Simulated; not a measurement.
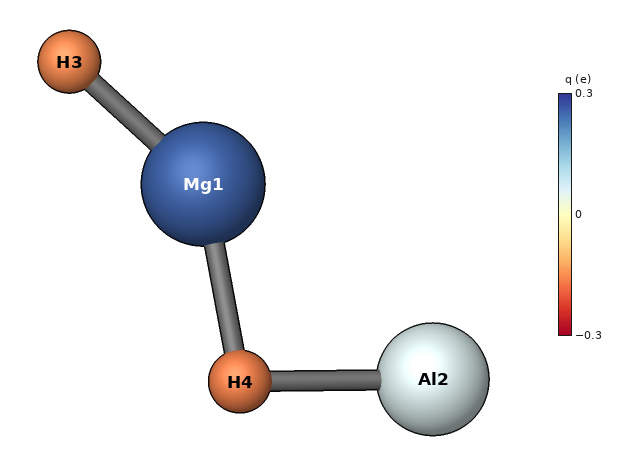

Atoms are coloured by their Mulliken charges. Charge 0, doublet. The geometry was computed by an optimisation with PBE0-D4/def2-TZVP. No frequency run is at hand to confirm it as a minimum. Properties computed with UKS PBE0-D4/def2-TZVP.

Question: Which atom carries the highest charge (most positive or least negative)?

Answer: Mg1 (0.25 e).

Question: And the lowest?

Answer: H4 (−0.16 e).

Give the Mulliken charges atom by atom.

| atom | value (e) |
| --- | --- |
| Mg1 | 0.25 |
| Al2 | 0.05 |
| H3 | −0.15 |
| H4 | −0.16 |

Mulliken values depend strongly on the basis set and can even reverse the polarity of a bond.

Cost: the PBE0-D4/def2-TZVP run behind this (4 atoms in its input) needed 13 s (wall time) on 2 threads of Arm Neoverse N1. The host was shared with other jobs. The program was a development build.
